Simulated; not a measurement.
CuW4S8 (slab)

Input

```
crystal:
  lattice:
    - [6.3373523164, 0.0, 0.0]
    - [-3.1686761582, 5.4883080987, 0.0]
    - [0.0, 0.0, 20.2857339269]
  atoms:
    - { symbol: W, position: [0.0, 0.0, 0.2757044425] }
    - { symbol: W, position: [0.0, 0.5, 0.2757044425] }
    - { symbol: W, position: [0.5, 0.0, 0.2757044425] }
    - { symbol: W, position: [0.5, 0.5, 0.2757044425] }
    - { symbol: S, position: [0.1666666667, 0.3333333333, 0.3542259774] }
    - { symbol: S, position: [0.1666666667, 0.8333333333, 0.3542259774] }
    - { symbol: S, position: [0.6666666667, 0.3333333333, 0.3542259774] }
    - { symbol: S, position: [0.6666666667, 0.8333333333, 0.3542259774] }
    - { symbol: S, position: [0.3333333333, 0.1666666667, 0.1971829077] }
    - { symbol: S, position: [0.3333333333, 0.6666666667, 0.1971829077] }
    - { symbol: S, position: [0.8333333333, 0.1666666667, 0.1971829077] }
    - { symbol: S, position: [0.8333333333, 0.6666666667, 0.1971829077] }
    - { symbol: Cu, position: [0.3333333333, 0.6666666667, 0.5070427308], spin: 1.0 }
basis:
  ecutwfc: 420
kpoints:
  mp_grid: { grid: [6, 6, 1] }
hamiltonian:
  xc: pbe
  pseudopotentials: { kind: paw, paw: { folder: soft_1 } }
  dispersion: d3bj
scf:
  occupations: { method: gaussian, width: 0.1 }
output:
  forces: true
  eigenvalues: true
  populations: true
  write_density: true
  write_potential: true
  elf: true
  volumetric_format: npy
magnetization:
  spin_polarized: true
efield:
  axis: 3
  dipole_correction: true
  ramp_width: 0.04
```

Launched as:

```sh
dft run input.yaml --threads 2 --pin off --max-ram 6144MiB --backend cpu --events-out ev --progress --plain --runs-dir out
```

A point of a scan over the structure, not its minimum; not relaxed (largest force 0.6 eV/Å); PAW files of the earlier set (soft_1); spin-polarised.

Computed with DFT PBE+D3(BJ), scalar-relativistic, plane waves, PAW.

What will maps of the valence pseudo-density, electron localisation function and spin density show?

Answer. W–S (2.43 Å): ρ at the midpoint is about 0.58 e/Å³; the ELF peaks at about 0.85 in the valence shell of S, 0.8 Å from its nucleus, and is about 0.40 at the midpoint.
Cu–S (3.60 Å): ρ is about 0.05 e/Å³ halfway; the ELF is about 0.10 at the midpoint: no localised pair shows between them.
The spin density sits on Cu: +0.4 μB in one cell of 13 atoms: a single local moment. The cell of the calculation (13 atoms) carries 0.7 μB of net spin moment.

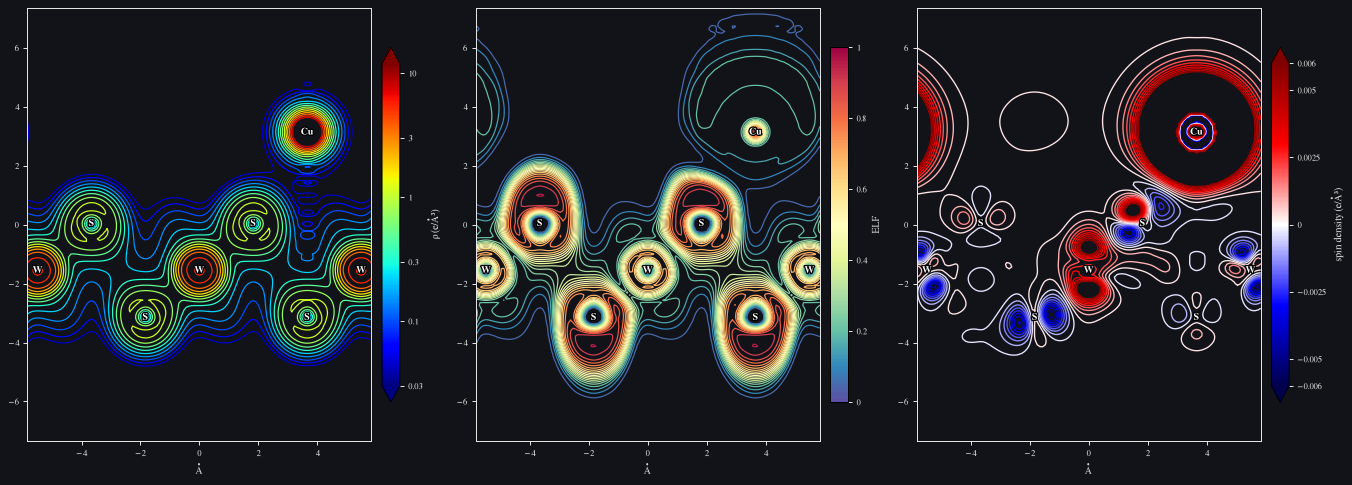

Computed valence pseudo-density, electron localisation function and spin density on the (110) plane of the calculation cell, a cut from vacuum to vacuum, in this order. 

The density is the valence pseudo-density of a PAW calculation; it isn't the true density close to the nuclei.

A run of the PBE+D3(BJ) single point behind this (13 atoms in its input) needed 72 s of wall time on 2 threads of Arm Neoverse V1, with a peak memory of 1.4 GiB. The host was shared, and the program was a development build.
